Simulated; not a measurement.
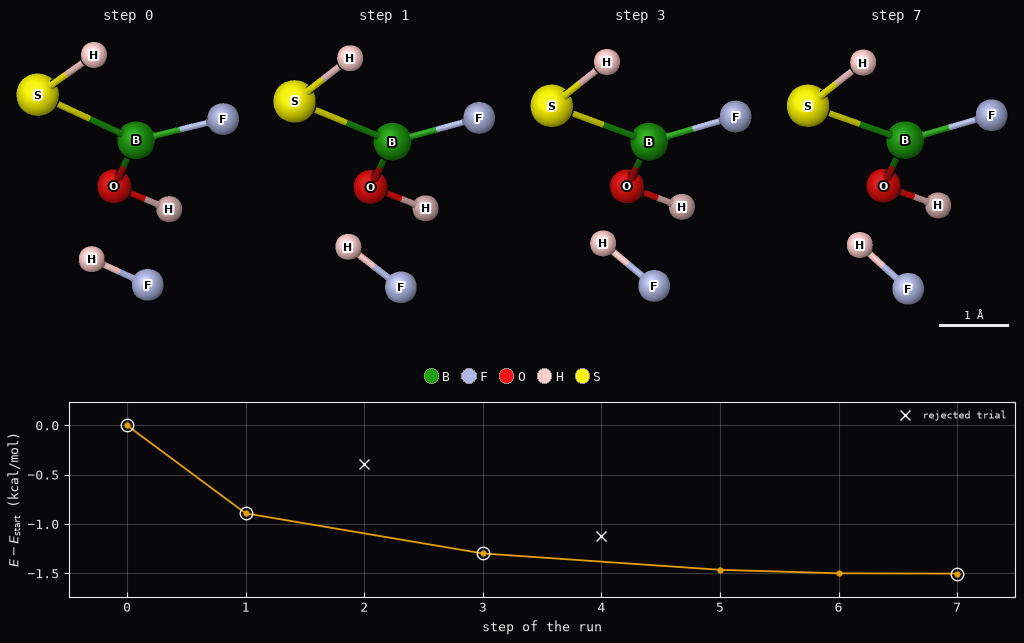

Frames of a relaxation of BH3SOF2, marked on the history of the run. The picture is a ball-and-stick view, seen from a free direction.

The run was meant to prepare an end point of a later path (reaction) calculation, from a guessed geometry; whether the relaxed structure still is that end point isn't judged here.

Theory: RKS PBE-D4/def2-SVP. (no spin polarisation; force threshold 0.03 eV/Å; at most 50 steps)

Question: Describe the path.

Answer: The largest moves after the best rigid fit, 0.21 Å, are those of F and H atoms. Largest moves by element: H 0.21 Å, F 0.21 Å, S 0.17 Å, O 0.04 Å, B 0.04 Å. Among the contacts that change: B–S 1.874 → 1.848 Å, F–H 0.934 → 0.950 Å. The energy falls by 1.50 kcal/mol in 5 accepted moves (7 points after the start). The largest force component goes from 0.58 to 0.016 eV/Å. The line search rejected the trial steps at points 2, 4 of the run, counted from 0. Cost: 13 s on 2 threads of Arm Neoverse V1 (shared host), peak memory 0.14 GiB. From step 0 to 1: an H atom moves most (0.19 Å), energy −0.89 kcal/mol. From step 1 to 3: an F atom moves most (0.10 Å), energy −0.41 kcal/mol. From step 3 to 7: an H atom moves most (0.07 Å), energy −0.20 kcal/mol.

```
step  E − E(0), kcal/mol  largest force component, eV/Å      note
   0                0.00                         0.5824          
   1               -0.89                         1.1030          
   2               -0.40                         0.6931  rejected
   3               -1.30                         0.5282          
   4               -1.12                         0.4697  rejected
   5               -1.46                         0.1449          
   6               -1.50                         0.0422          
   7               -1.50                         0.0159
```

Limits of the set-up: the start holds two separate molecules, 2.5 Å apart at their closest, whose relative position is a soft coordinate.
